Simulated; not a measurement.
## Geometry relaxation, with input and output: C₂F₃ (charge +1)

System: C₂F₃, charge +1.
Method: B3LYP/def2-SVP, RKS.

The geometry comes from this level: PBE0-D4/def2-TZVP. Figures and captions count atoms from 1; the log counts them from 0 in places.

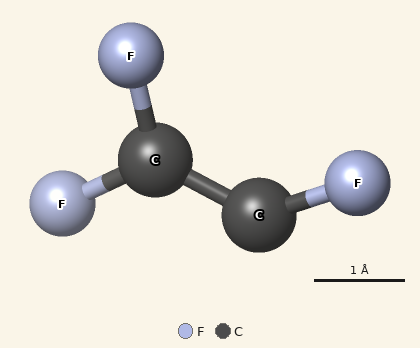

Figure 1. The structure as given in the input (ball-and-stick view, seen at a tilt). Bond lengths as drawn: C–C 1.31 Å and C–F 1.30 to 1.32 Å.

Input file:
```yaml
crystal:
  periodic: [false, false, false]
  atoms:
    - {symbol: F, position_ang: [0.577720, -1.033470, 1.511080]}
    - {symbol: C, position_ang: [0.506940, 0.038840, 0.785720]}
    - {symbol: C, position_ang: [-0.126500, 0.247860, -0.343200]}
    - {symbol: F, position_ang: [-0.848620, -0.650470, -0.980670]}
    - {symbol: F, position_ang: [-0.109540, 1.397240, -0.972920]}
basis:
  gaussian:
    orbitals: def2-SVP
relax: {}
total_charge: 1
hamiltonian:
  xc: {name: B3LYP}
```

Run on 1 thread of Intel Xeon (Granite Rapids), 64 GiB of memory available, shared host.

Command:
```bash
dft run run.yaml --threads 1 --pin off --max-ram 3480MiB --events-out events.jsonl --progress --plain --runs-dir runs
```

What the program printed:
```
The last accepted step is kept in runs//last_step.txt (removed where the run ends without a failure and the disk answers)
Functional definition: B3LYP
  name "B3LYP"
  parameter a0 = 0.2
  parameter ax = 0.72
  parameter ac = 0.81
  exchange = (1 - a0 - ax)*slater_x + ax*b88_x + a0*exact_x
  correlation = (1 - ac)*vwn_rpa_c + ac*lyp_c
755 factors; integrals over basis functions are off by at most 2.1e-4 eV
mean field evaluation 1: about -10194.4701 eV, gradient 6.2e1 eV
mean field evaluation 2: about -10121.6259 eV, gradient 1.8e2 eV
mean field evaluation 4: about -10200.2633 eV, gradient 1.7e1 eV
mean field evaluation 8: about -10200.8372 eV, gradient 1.5e-1 eV
mean field evaluation 16: about -10200.8745 eV, gradient 5.9e-4 eV
mean field evaluation 32: about -10200.8759 eV, gradient 4.4e-6 eV
mean field -10200.87586765 eV, -374.8752737342 hartree, gradient 4.4e-6 eV, S^2 0.000000; 3 other end points of the search recorded, 0 dependent functions left out
the calculation of the forces begins
reference -10200.87599191 eV, -374.8752783007 hartree; 19, 19 occupied and 51, 51 virtual orbitals, 755 factors
relax step   1: F+E_penalty+E_count = -10200.87586765 eV  Δ(F+E_penalty+E_count) = +0.000e0 eV  max|allowed force component| = 6.015e0 eV/Å  Δτ_max = 0.0000 Å  (195 SCF iters, accepted)
these checks for a lower state are left out or cut short: starts, cluster_reference, orbital_swaps, neighbouring_geometries, increment
755 factors; integrals over basis functions are off by at most 3.2e-4 eV
mean field evaluation 64: about -10200.1035 eV, gradient 1.7e1 eV
mean field -10201.73149341 eV, -374.9067174008 hartree, gradient 1.3e-5 eV, S^2 0.000000; 1 other end points of the search recorded, 0 dependent functions left out
the calculation of the forces begins
reference -10201.73161715 eV, -374.9067219483 hartree; 19, 19 occupied and 51, 51 virtual orbitals, 755 factors
relax step   2: F+E_penalty+E_count = -10201.73149341 eV  Δ(F+E_penalty+E_count) = -8.556e-1 eV  max|allowed force component| = 3.548e0 eV/Å  Δτ_max = 0.1396 Å  (50 SCF iters, accepted)
these checks for a lower state are left out or cut short: starts, cluster_reference, orbital_swaps, neighbouring_geometries, increment
755 factors; integrals over basis functions are off by at most 4.6e-4 eV
mean field -10202.11736060 eV, -374.9208977584 hartree, gradient 7.1e-6 eV, S^2 0.000000; 0 other end points of the search recorded, 0 dependent functions left out
the calculation of the forces begins
reference -10202.11748282 eV, -374.9209022502 hartree; 19, 19 occupied and 51, 51 virtual orbitals, 755 factors
relax step   3: F+E_penalty+E_count = -10202.11736060 eV  Δ(F+E_penalty+E_count) = -3.859e-1 eV  max|allowed force component| = 4.475e0 eV/Å  Δτ_max = 0.1966 Å  (37 SCF iters, accepted)
these checks for a lower state are left out or cut short: starts, cluster_reference, orbital_swaps, neighbouring_geometries, increment
755 factors; integrals over basis functions are off by at most 5.2e-4 eV
mean field -10202.44745505 eV, -374.9330285058 hartree, gradient 1.6e-5 eV, S^2 0.000000; 0 other end points of the search recorded, 0 dependent functions left out
the calculation of the forces begins
reference -10202.44757627 eV, -374.9330329604 hartree; 19, 19 occupied and 51, 51 virtual orbitals, 755 factors
relax step   4: F+E_penalty+E_count = -10202.44745505 eV  Δ(F+E_penalty+E_count) = -3.301e-1 eV  max|allowed force component| = 1.144e0 eV/Å  Δτ_max = 0.1929 Å  (36 SCF iters, accepted)
these checks for a lower state are left out or cut short: starts, cluster_reference, orbital_swaps, neighbouring_geometries, increment
755 factors; integrals over basis functions are off by at most 3.9e-4 eV
mean field -10202.38379897 eV, -374.9306891882 hartree, gradient 1.5e-5 eV, S^2 0.000000; 0 other end points of the search recorded, 0 dependent functions left out
the calculation of the forces begins
reference -10202.38392142 eV, -374.9306936879 hartree; 19, 19 occupied and 51, 51 virtual orbitals, 755 factors
relax step   5: F+E_penalty+E_count = -10202.38379897 eV  Δ(F+E_penalty+E_count) = +6.366e-2 eV  max|allowed force component| = 8.580e-1 eV/Å  Δτ_max = 0.1996 Å  (37 SCF iters, rejected (line search))
these checks for a lower state are left out or cut short: starts, cluster_reference, orbital_swaps, neighbouring_geometries, increment
755 factors; integrals over basis functions are off by at most 4.9e-4 eV
mean field evaluation 96: about -10202.4968 eV, gradient 1.6e-4 eV
mean field -10202.49680180 eV, -374.9348419656 hartree, gradient 4.7e-6 eV, S^2 0.000000; 0 other end points of the search recorded, 0 dependent functions left out
the calculation of the forces begins
reference -10202.49692257 eV, -374.9348464038 hartree; 19, 19 occupied and 51, 51 virtual orbitals, 755 factors
relax step   6: F+E_penalty+E_count = -10202.49680180 eV  Δ(F+E_penalty+E_count) = -4.935e-2 eV  max|allowed force component| = 4.557e-1 eV/Å  Δτ_max = 0.0975 Å  (37 SCF iters, accepted)
these checks for a lower state are left out or cut short: starts, cluster_reference, orbital_swaps, neighbouring_geometries, increment
755 factors; integrals over basis functions are off by at most 4.8e-4 eV
mean field -10202.49685205 eV, -374.9348438119 hartree, gradient 1.5e-5 eV, S^2 0.000000; 0 other end points of the search recorded, 0 dependent functions left out
the calculation of the forces begins
reference -10202.49697214 eV, -374.9348482252 hartree; 19, 19 occupied and 51, 51 virtual orbitals, 755 factors
relax step   7: F+E_penalty+E_count = -10202.49685205 eV  Δ(F+E_penalty+E_count) = -5.024e-5 eV  max|allowed force component| = 7.669e-1 eV/Å  Δτ_max = 0.0335 Å  (33 SCF iters, accepted)
these checks for a lower state are left out or cut short: starts, cluster_reference, orbital_swaps, neighbouring_geometries, increment
755 factors; integrals over basis functions are off by at most 5.0e-4 eV
mean field -10202.50986378 eV, -374.9353219842 hartree, gradient 1.8e-5 eV, S^2 0.000000; 0 other end points of the search recorded, 0 dependent functions left out
the calculation of the forces begins
reference -10202.50998415 eV, -374.9353264080 hartree; 19, 19 occupied and 51, 51 virtual orbitals, 755 factors
relax step   8: F+E_penalty+E_count = -10202.50986378 eV  Δ(F+E_penalty+E_count) = -1.301e-2 eV  max|allowed force component| = 2.268e-1 eV/Å  Δτ_max = 0.0300 Å  (33 SCF iters, accepted)
these checks for a lower state are left out or cut short: starts, cluster_reference, orbital_swaps, neighbouring_geometries, increment
755 factors; integrals over basis functions are off by at most 5.0e-4 eV
mean field -10202.51095863 eV, -374.9353622193 hartree, gradient 7.1e-6 eV, S^2 0.000000; 0 other end points of the search recorded, 0 dependent functions left out
the calculation of the forces begins
reference -10202.51107911 eV, -374.9353666468 hartree; 19, 19 occupied and 51, 51 virtual orbitals, 755 factors
relax step   9: F+E_penalty+E_count = -10202.51095863 eV  Δ(F+E_penalty+E_count) = -1.095e-3 eV  max|allowed force component| = 1.188e-1 eV/Å  Δτ_max = 0.0115 Å  (33 SCF iters, accepted)
these checks for a lower state are left out or cut short: starts, cluster_reference, orbital_swaps, neighbouring_geometries, increment
755 factors; integrals over basis functions are off by at most 5.0e-4 eV
mean field -10202.51132178 eV, -374.9353755648 hartree, gradient 4.5e-6 eV, S^2 0.000000; 0 other end points of the search recorded, 0 dependent functions left out
the calculation of the forces begins
reference -10202.51144219 eV, -374.9353799897 hartree; 19, 19 occupied and 51, 51 virtual orbitals, 755 factors
relax step  10: F+E_penalty+E_count = -10202.51132178 eV  Δ(F+E_penalty+E_count) = -3.631e-4 eV  max|allowed force component| = 1.825e-2 eV/Å  Δτ_max = 0.0053 Å  (35 SCF iters, accepted)
these checks for a lower state are left out or cut short: starts, cluster_reference, orbital_swaps, neighbouring_geometries, increment
755 factors; integrals over basis functions are off by at most 5.0e-4 eV
mean field evaluation 128: about -10202.4752 eV, gradient 1.3e-3 eV
mean field -10202.51138450 eV, -374.9353778698 hartree, gradient 4.6e-6 eV, S^2 0.000000; 0 other end points of the search recorded, 0 dependent functions left out
the calculation of the forces begins
reference -10202.51150492 eV, -374.9353822950 hartree; 19, 19 occupied and 51, 51 virtual orbitals, 755 factors
relax step  11: F+E_penalty+E_count = -10202.51138450 eV  Δ(F+E_penalty+E_count) = -6.272e-5 eV  max|allowed force component| = 6.886e-3 eV/Å  Δτ_max = 0.0044 Å  (35 SCF iters, accepted)
```

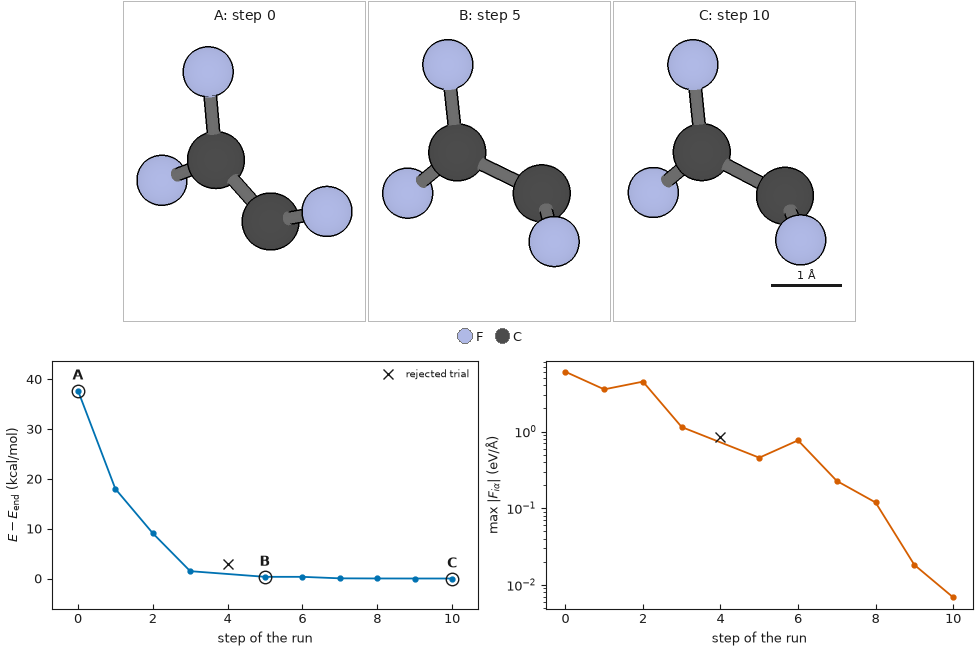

Figure 2. Frames of the relaxation (ball-and-stick view, seen at a tilt) above the curves, on which the letters mark them (the first geometry is step 0 here and step 1 in the log).

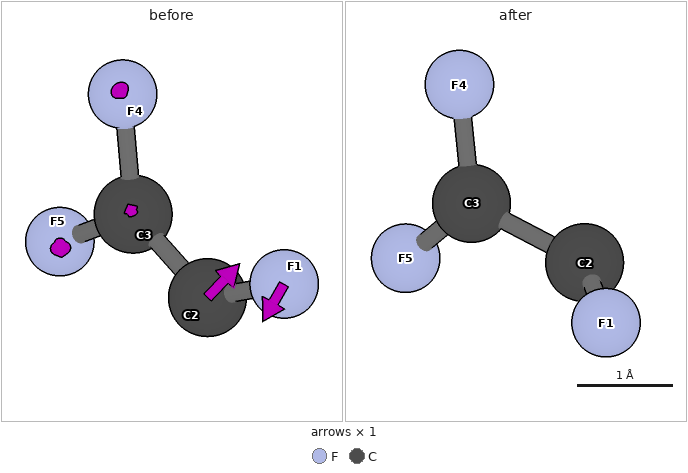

Figure 3. Before (left) and after (right) the relaxation, at one scale (ball-and-stick view, seen at a tilt). The pink arrows give the displacements, at true length. After 10 geometry steps the energy has fallen by 37.7 kcal/mol. Largest force component: 6 eV/Å at the start, 0.0069 eV/Å at the end. The line search rejected the trial step at point 4 (counted from 0) and went back. The largest move after the best rigid fit is that of C2, 0.51 Å. Largest moves by element: C 0.51 Å, F 0.47 Å. Distances before and after: C2–C3 1.311 → 1.423 Å, F1–C2 1.297 → 1.228 Å, C3–F4 1.317 → 1.263 Å, C3–F5 1.311 → 1.263 Å. Among the angles that change: C2–C3–F4 124.9° → 119.2°, F4–C3–F5 111.9° → 117.6°, C2–C3–F5 123.2° → 119.3°. (Atoms are counted from 1 in the order of the input.)

```
755 factors; integrals over basis functions are off by at most 5.0e-4 eV
mean field -10202.51138450 eV, -374.9353778698 hartree, gradient 4.6e-6 eV, S^2 0.000000; 1 other end points of the search recorded, 0 dependent functions left out
the calculation of the forces begins
reference -10202.51150492 eV, -374.9353822950 hartree; 19, 19 occupied and 51, 51 virtual orbitals, 755 factors
Total energy: -10202.51150492 eV, -374.9353822950 hartree
Atom 0 at     0.966126    -0.780613     1.479341 Å, force    -0.004585     0.003245     0.000185 eV/Å
Atom 1 at     0.065806    -0.150320     0.930661 Å, force     0.006886    -0.000512    -0.002042 eV/Å
Atom 2 at    -0.157319     0.151227    -0.442336 Å, force    -0.004086    -0.002485    -0.005674 eV/Å
Atom 3 at    -1.008141    -0.520704    -1.090075 Å, force     0.000256    -0.000286     0.001866 eV/Å
Atom 4 at     0.133528     1.300409    -0.877581 Å, force     0.001531     0.000038     0.005666 eV/Å
Dipole moment:     0.147863    -0.114551     0.190700 e Å
```

Trajectory as extended XYZ (Å, eV, eV/Å), 11 frames, from step=1 to step=11:
```
5
Properties=species:S:1:pos:R:3:forces:R:3 step=1 energy=-10200.87587
F     0.5777   -1.0335    1.5111    1.4072   3.5064  -0.9692
C     0.5069    0.0388    0.7857   -1.8436  -6.0151   2.8392
C    -0.1265    0.2479   -0.3432   -0.8510   3.0164  -4.8382
F    -0.8486   -0.6505   -0.9807    0.9658   0.7663   1.9704
F    -0.1095    1.3972   -0.9729    0.3215  -1.2741   0.9978
5
Properties=species:S:1:pos:R:3:forces:R:3 step=2 energy=-10201.73149
F     0.6747   -1.0184    1.5276    0.5062   2.6223  -1.6258
C     0.3787    0.0073    0.8310   -0.8781  -3.5476   3.0243
C    -0.0889    0.2329   -0.4133   -0.7243   1.5037  -3.0483
F    -0.8845   -0.6220   -0.9773    0.4928   0.6095   1.1314
F    -0.0799    1.4002   -0.9678    0.6035  -1.1878   0.5184
5
Properties=species:S:1:pos:R:3:forces:R:3 step=3 energy=-10202.11736
F     0.7710   -0.9341    1.4282    3.5151  -4.4692   2.6427
C     0.2187   -0.0472    0.9314   -3.7709   4.4750  -2.7417
C    -0.0895    0.2252   -0.4421    0.6267  -0.9956   0.9047
F    -0.9003   -0.5913   -0.9626   -0.6861  -0.2710  -0.2595
F     0.0000    1.3474   -0.9549    0.3151   1.2608  -0.5462
5
Properties=species:S:1:pos:R:3:forces:R:3 step=4 energy=-10202.44745
F     0.9310   -0.8375    1.4557   -0.6150   0.4676  -0.2080
C     0.0472   -0.1351    0.9386    1.1438  -0.3044   0.3909
C    -0.1048    0.1854   -0.4546   -0.8031   0.1685   0.1051
F    -0.9764   -0.5551   -1.0145    0.3105   0.3507  -0.4426
F     0.1029    1.3423   -0.9253   -0.0362  -0.6825   0.1546
5
Properties=species:S:1:pos:R:3:forces:R:3 step=5 energy=-10202.38380 accepted=F
F     1.0367   -0.6682    1.4514   -0.0908  -0.3395   0.0691
C     0.0028   -0.2441    0.9331   -0.0366   0.7865   0.1401
C    -0.2298    0.1529   -0.3989    0.8580  -0.7452  -0.7861
F    -1.0277   -0.4842   -1.1344   -0.3785  -0.0478   0.1266
F     0.2181    1.2436   -0.8511   -0.3522   0.3461   0.4503
5
Properties=species:S:1:pos:R:3:forces:R:3 step=6 energy=-10202.49680
F     0.9872   -0.7588    1.4688   -0.3444   0.0699  -0.1053
C     0.0340   -0.1787    0.9393    0.4557   0.1487   0.0743
C    -0.1620    0.1585   -0.4353   -0.1826  -0.2965  -0.2474
F    -1.0126   -0.5177   -1.0896    0.2071   0.2285   0.0732
F     0.1535    1.2967   -0.8832   -0.1358  -0.1506   0.2052
5
Properties=species:S:1:pos:R:3:forces:R:3 step=7 energy=-10202.49685
F     0.9643   -0.7731    1.4539    0.0311  -0.0935   0.2660
C     0.0469   -0.1510    0.9256    0.3333  -0.1145   0.5824
C    -0.1552    0.1552   -0.4277   -0.4055   0.1377  -0.7669
F    -0.9994   -0.5272   -1.0766    0.0223   0.0157  -0.0837
F     0.1434    1.2961   -0.8752    0.0188   0.0547   0.0023
5
Properties=species:S:1:pos:R:3:forces:R:3 step=8 energy=-10202.50986
F     0.9586   -0.7914    1.4770    0.1955  -0.1156   0.1176
C     0.0715   -0.1448    0.9342   -0.2268   0.1480  -0.1773
C    -0.1551    0.1583   -0.4391   -0.0568  -0.1777  -0.0714
F    -1.0018   -0.5249   -1.0861    0.0536   0.0530   0.1017
F     0.1268    1.3028   -0.8860    0.0345   0.0923   0.0295
5
Properties=species:S:1:pos:R:3:forces:R:3 step=9 energy=-10202.51096
F     0.9652   -0.7821    1.4787    0.0399  -0.0380   0.0328
C     0.0646   -0.1524    0.9318   -0.0209   0.0741  -0.0421
C    -0.1549    0.1544   -0.4413   -0.0929  -0.1188  -0.0478
F    -1.0068   -0.5209   -1.0876    0.0475   0.0266   0.0334
F     0.1318    1.3010   -0.8815    0.0263   0.0561   0.0236
5
Properties=species:S:1:pos:R:3:forces:R:3 step=10 energy=-10202.51132
F     0.9638   -0.7843    1.4786    0.0046   0.0073   0.0042
C     0.0671   -0.1477    0.9314   -0.0033  -0.0048  -0.0149
C    -0.1563    0.1526   -0.4425    0.0072   0.0022   0.0182
F    -1.0062   -0.5223   -1.0880   -0.0125  -0.0035  -0.0100
F     0.1315    1.3017   -0.8794    0.0040  -0.0012   0.0025
5
Properties=species:S:1:pos:R:3:forces:R:3 step=11 energy=-10202.51138
F     0.9661   -0.7806    1.4793   -0.0046   0.0032   0.0002
C     0.0658   -0.1503    0.9307    0.0069  -0.0005  -0.0020
C    -0.1573    0.1512   -0.4423   -0.0041  -0.0025  -0.0057
F    -1.0081   -0.5207   -1.0901    0.0003  -0.0003   0.0019
F     0.1335    1.3004   -0.8776    0.0015   0.0000   0.0057
```

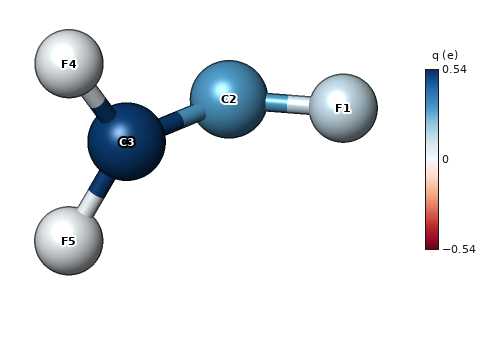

Figure 4. Mulliken charges, as the colour of each atom (ball-and-stick view, seen at a tilt; atoms are numbered from 1 in the order of the input). By element: F +0.03 to +0.12 and C +0.30 to +0.51 e.

Summary:

- outcome: converged
- total energy: −374.935382 hartree
- basis functions: 70
- largest force: 0.007 eV/Å
- SCF solution under orbital rotations: stable
- wall time: 14 s
- peak memory: 0.15 GiB
